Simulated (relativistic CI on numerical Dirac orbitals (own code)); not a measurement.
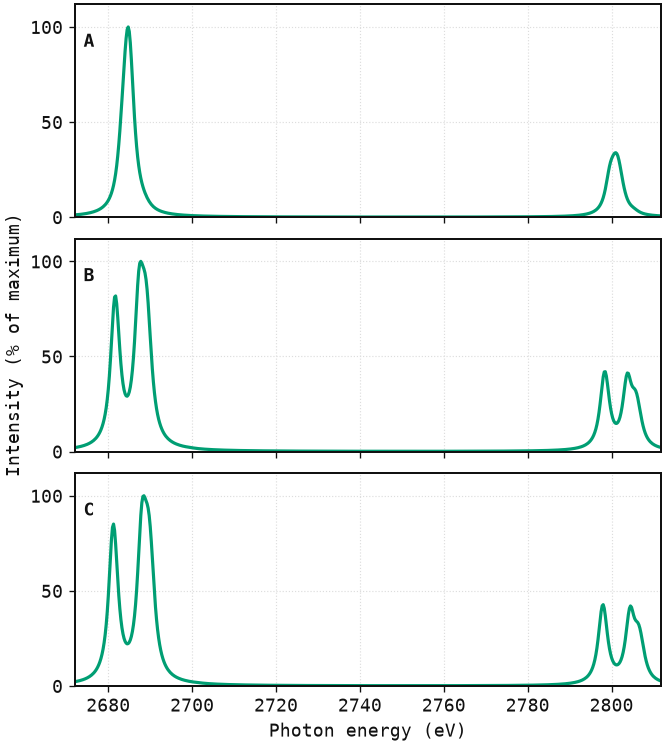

L₂,₃ X-ray absorption of Tc⁴⁺ (technetium, Z = 43), [Kr] 4d³, in 3 environments. Multiplet model: relativistic Dirac–Coulomb–Breit theory, one configuration a step, Slater integrals scaled by 0.8, 10 K, Voigt broadening (Lorentzian 2.4 eV, Gaussian 0.5 eV full widths), computed with a radial Dirac CI code.

(1) a field of Oh symmetry with 10Dq = 61,950 cm⁻¹
(2) a field of Oh symmetry with 10Dq = 71,050 cm⁻¹
(3) a field of Oh symmetry with 10Dq = 7,250 cm⁻¹

**Match the spectra to the environments.**

A is (3), maxima at 2684.7 eV (100) and 2800.9 eV (34); B is (1), maxima at 2681.7 eV (82), 2687.8 eV (100), 2798.4 eV (42) and 2803.8 eV (41); C is (2), maxima at 2681.2 eV (85), 2688.4 eV (100), 2797.9 eV (43) and 2804.5 eV (42) (heights in % of each maximum). The ground-state spin is S = 1.49 in all.

Note: free-ion energies, so absolute edge positions are off by a few eV from solids.
